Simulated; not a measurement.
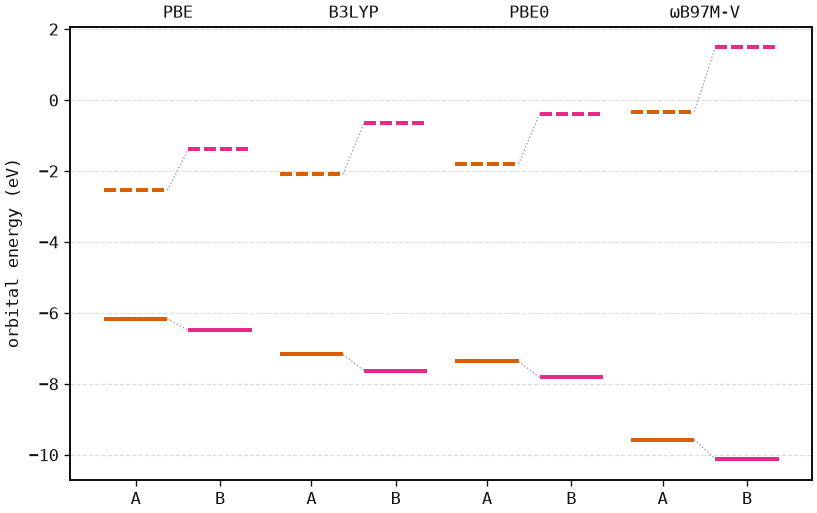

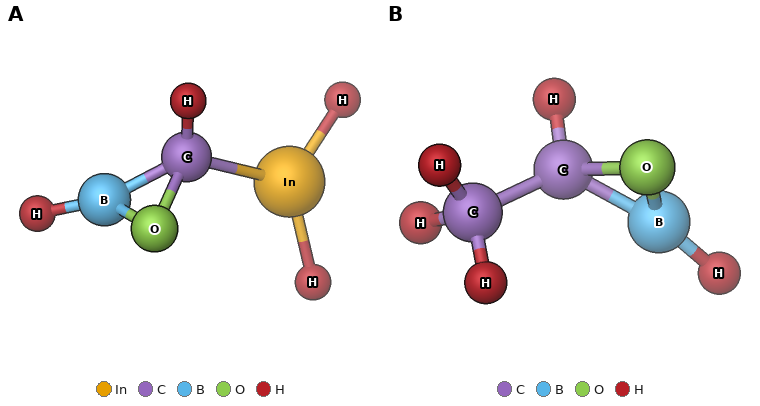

One change: A, CH₄BInO (SMILES [InH2][C@H]1BO1), becomes B, C₂H₅BO (SMILES C[C@@H]1BO1). InH₂ on C is replaced by CH₃. HOMO (solid) and LUMO (dashed) computed in def2-TZVPP at PBE0-D4/def2-TZVP geometries, both minima by their frequencies, gas phase. Empty levels above zero depend strongly on the basis.

What does the change do to HOMO and LUMO?

PBE: the HOMO falls by 0.32 eV, the LUMO rises by 1.15 eV, and the separation goes from 3.63 to 5.10 eV. B3LYP: the HOMO falls by 0.45 eV, the LUMO rises by 1.45 eV, and the separation goes from 5.08 to 6.98 eV. PBE0: the HOMO falls by 0.45 eV, the LUMO rises by 1.41 eV, and the separation goes from 5.57 to 7.43 eV. ωB97M-V: the HOMO falls by 0.55 eV, the LUMO rises by 1.82 eV, and the separation goes from 9.24 to 11.61 eV.

Do the functionals agree on the effect?

They agree on the direction for both levels; the HOMO shift lies between −0.55 and −0.32 eV and the LUMO shift between 1.15 and 1.82 eV, while the separations themselves differ by up to 6.5 eV between functionals.

Note: core potentials past krypton; spin-orbit coupling is left out, and with In it can shift these values.
